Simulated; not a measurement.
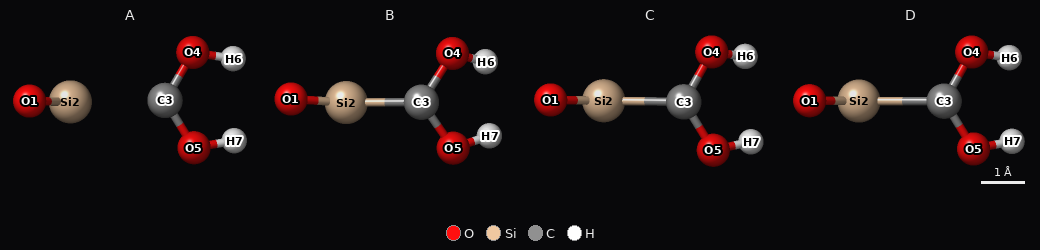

4 geometries from one relaxation of CH2O3Si, in shuffled order. A ball-and-stick model, seen face on.

The run was meant to prepare an end point of a later path (torsion) calculation, from a guessed geometry; whether the relaxed structure still is that end point isn't judged here.

The calculation used RKS PBE-D4/cc-pVDZ. Settings: no spin polarisation; force threshold 0.015 eV/Å; at most 40 steps.

Question: Put them in the order of the run, from the start to the converged end.

Answer: B, C, D, A. They are steps 0, 2, 3, 10, at +15.4 kcal/mol, +3.78 kcal/mol, +1.69 kcal/mol relative to the last. The energy falls by 15.4 kcal/mol in 8 accepted moves (10 points after the start). Largest force component: 3.3 eV/Å at the start, 0.0047 eV/Å at the end. The line search rejected the trial steps at points 4, 7 of the run, counted from 0. The largest move after the best rigid fit is that of Si2, 0.45 Å. By element the largest moves are Si 0.45 Å, H 0.25 Å, O 0.25 Å, C 0.16 Å. Near-neighbour distances that change, for instance: Si2–C3 1.859 → 2.332 Å, O1–Si2 1.507 → 1.574 Å, C3–O4 1.380 → 1.318 Å, O4–H6 0.962 → 1.003 Å. Bond angles that change, for instance: O4–C3–O5 109.7° → 116.6°, C3–O5–H7 109.3° → 112.7°, C3–O4–H6 110.5° → 112.8°. The run took roughly 30 core-seconds on a shared host.
